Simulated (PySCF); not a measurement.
# C6H8OS2Si: what the fields show

The calculation's input:

```
{"job": {"kind": "nmr", "xc": "PBE0", "basis": "pcSseg-1"}, "charge": 0, "multiplicity": 1}
C     -3.667357    -0.855661    -0.348154
C     -2.532249     0.148126    -0.321796
S     -0.933936    -0.719334    -0.073038
Si     0.392851     0.951327    -0.084101
C      2.084163     0.189396     0.166206
C      2.607242    -1.058626     0.336243
C      4.001879    -0.543447     0.437416
O      5.090964    -0.998548     0.596037
C      3.396982     0.842793     0.245456
S      3.900146     2.368131     0.158663
H     -3.524391    -1.566739    -1.157677
H     -3.706255    -1.406836     0.587836
H     -4.614399    -0.340516    -0.493826
H     -2.651246     0.855465     0.498064
H     -2.466233     0.692661    -1.263019
H      0.348546     1.634555    -1.374353
H      0.092776     1.853238     1.024838
H      2.171757    -2.039667     0.380237
```

Launched as:

```sh
OMP_NUM_THREADS=1 python probes_run.py task.json out
```

Geometry: GFN2-xTB.

The calculation used PBE0/pcSseg-1, SCF density, gas phase, non-relativistic (PySCF).

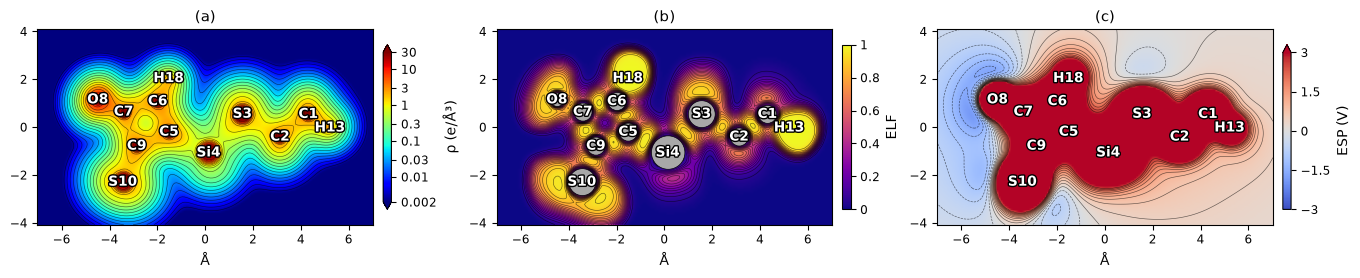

Figure 1. (a) electron density; (b) electron localisation function; (c) molecular electrostatic potential on the plane of atoms C6, C7 and O8. Grey discs cover the atomic cores in the ELF map.

Q: What do the fields say about this system?

A:
- Atoms in the plane: C, S, Si, O and H.
- C–O (1.19 Å): ρ at the midpoint is about 3.4 e/Å³; the ELF peaks at about 0.85 between the atoms: a multiple bond.
- C–C (1.36 Å): the density is about 2.2 e/Å³ at the midpoint; the ELF peaks at about 0.90 between the atoms; a covalent bond.
- C–S (1.61 Å): ρ is about 1.6 e/Å³ halfway; the ELF peaks at about 0.90 between the atoms (localised, covalent bonding).
- C–Si (1.87 Å): ρ at the midpoint is about 0.94 e/Å³; the ELF peaks at about 1 between the atoms, as expected for a covalent bond.
- Si–S (2.13 Å): ρ at the midpoint is about 0.86 e/Å³; the ELF peaks at about 0.95 between the atoms: a shared electron pair.
- The ELF also peaks beside S10, O8 and S3, away from the bonds: lone-pair regions.
- In this plane, outside the dense part of the molecule, the potential is most negative (−1.9 V) near O8.

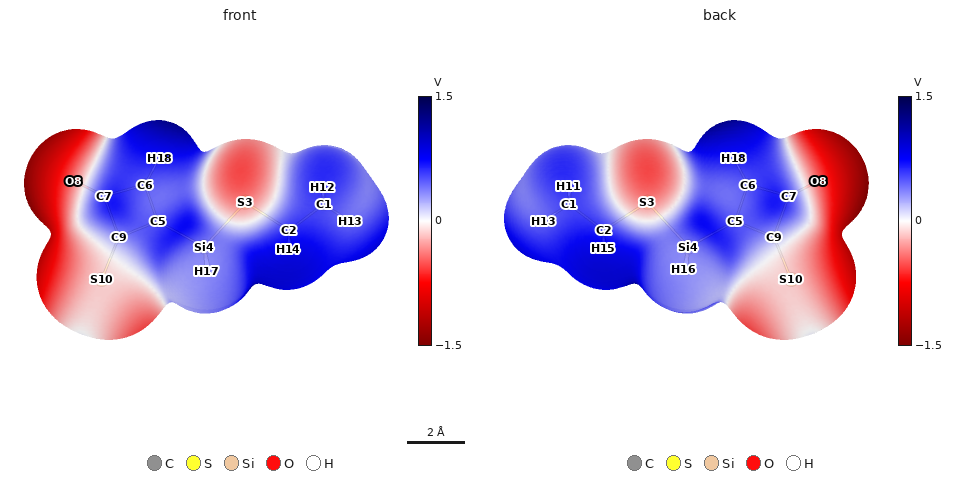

Figure 2. The electrostatic potential painted on the density surface at 0.001 e/bohr³, seen from the front and from behind; the colour scale runs from red (negative) to blue (positive).

Q: Which sites attract a positive test charge, and which a negative one?

A: A positive charge is drawn to the negative regions and a negative charge to the positive ones. The most negative region (about −1.4 V, or −32 kcal/mol for a unit charge) lies over O8, the most positive (about +1.2 V, or +28 kcal/mol for a unit charge) over Si4 and H18. O8 is a likely acceptor of a hydrogen bond.

Run time: the PBE0/pcSseg-1 NMR shielding run behind this (18 atoms in its input) took 79 s on one thread of Arm Neoverse V1, with a peak memory of 1 GiB. The host was shared, so the time is rough.
